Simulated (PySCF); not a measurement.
## Electronic structure of C6H10BNO (SMILES CO/C(C#N)=C/B(C)C) in real space

```json
{"atom": "C", "x (Å)": "3.4670", "y (Å)": "0.1439", "z (Å)": "0.0966"}
{"atom": "O", "x (Å)": "2.3088", "y (Å)": "0.0216", "z (Å)": "-0.6983"}
{"atom": "C", "x (Å)": "1.0982", "y (Å)": "0.0357", "z (Å)": "-0.0775"}
{"atom": "C", "x (Å)": "1.0857", "y (Å)": "0.1741", "z (Å)": "1.3361"}
{"atom": "N", "x (Å)": "1.1393", "y (Å)": "0.2876", "z (Å)": "2.4766"}
{"atom": "C", "x (Å)": "-0.0315", "y (Å)": "-0.0801", "z (Å)": "-0.8112"}
{"atom": "B", "x (Å)": "-1.5060", "y (Å)": "-0.0909", "z (Å)": "-0.3422"}
{"atom": "C", "x (Å)": "-2.5897", "y (Å)": "-0.2442", "z (Å)": "-1.4813"}
{"atom": "C", "x (Å)": "-1.9185", "y (Å)": "0.0406", "z (Å)": "1.1734"}
{"atom": "H", "x (Å)": "4.3053", "y (Å)": "0.1079", "z (Å)": "-0.5967"}
{"atom": "H", "x (Å)": "3.4824", "y (Å)": "1.0933", "z (Å)": "0.6406"}
{"atom": "H", "x (Å)": "3.5502", "y (Å)": "-0.6779", "z (Å)": "0.8144"}
{"atom": "H", "x (Å)": "0.1679", "y (Å)": "-0.1765", "z (Å)": "-1.8738"}
{"atom": "H", "x (Å)": "-2.4286", "y (Å)": "-1.1637", "z (Å)": "-2.0441"}
{"atom": "H", "x (Å)": "-2.4999", "y (Å)": "0.5632", "z (Å)": "-2.2081"}
{"atom": "H", "x (Å)": "-3.6162", "y (Å)": "-0.2524", "z (Å)": "-1.1248"}
{"atom": "H", "x (Å)": "-2.9938", "y (Å)": "0.0154", "z (Å)": "1.3310"}
{"atom": "H", "x (Å)": "-1.4827", "y (Å)": "-0.7568", "z (Å)": "1.7742"}
{"atom": "H", "x (Å)": "-1.5476", "y (Å)": "0.9682", "z (Å)": "1.6077"}
```

Geometry: GFN2-xTB.

Theory: PBE0/pcSseg-1, SCF density, gas phase, non-relativistic (PySCF).

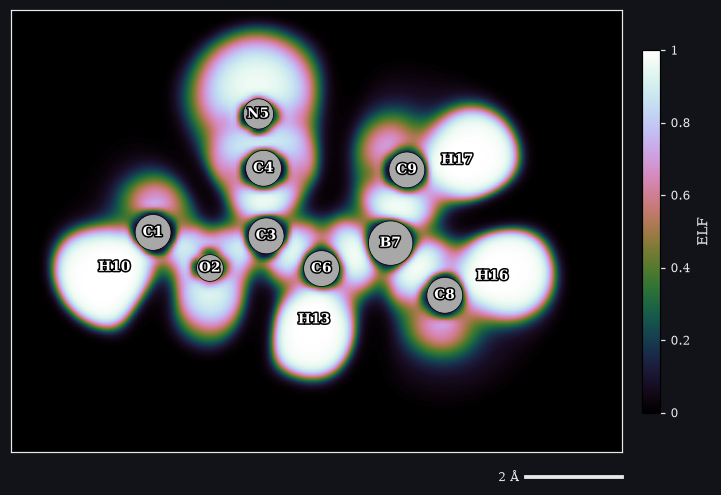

Figure 1. Electron localisation function on the plane of atoms C8, B7 and C9. Grey discs cover the atomic cores.

### Interpret the plot.

- Atoms in the plane: C, O, N, B and H.
- C–N (1.15 Å): the ELF peaks at about 0.85 between the atoms; a short, multiple covalent bond.
- C–C (1.35 Å): the ELF peaks at about 0.95 between the atoms; a covalent bond.
- C–O (1.36 Å): the ELF peaks at about 0.90 between the atoms: a polar covalent bond.
- C–B (1.55 Å): the ELF peaks at about 1 between the atoms; a shared electron pair.
- C–H (1.09 Å): the ELF climbs to about 1 towards the hydrogen, as it does in any bond to H (an ordinary covalent bond to hydrogen).
- The ELF also peaks beside O2 and N5, away from the bonds: lone-pair regions.

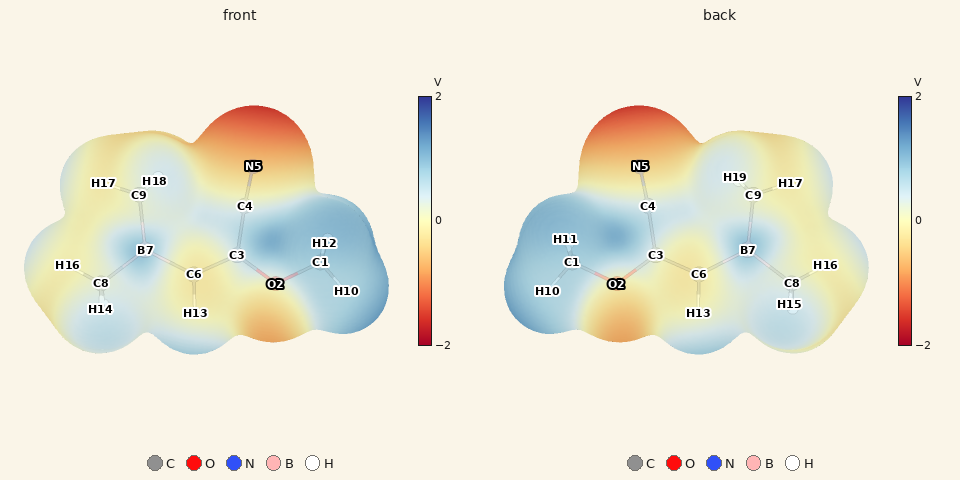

Figure 2. The molecular electrostatic potential painted on the density surface at 0.002 e/bohr³, seen from the front and from behind; the colour scale runs from red (negative) to blue (positive).

### Where is the surface potential most negative and most positive?

The most negative region (about −1.5 V, or −35 kcal/mol for a unit charge) lies over N5, the most positive (about +1.2 V, or +28 kcal/mol for a unit charge) over C1 and H10. N5 is a likely acceptor of a hydrogen bond.

The PBE0/pcSseg-1 NMR shielding run behind this (19 atoms in its input) took 41 s of wall time on one thread of Arm Neoverse V2, with a peak memory of 0.9 GiB. The host was shared, so the time is rough.
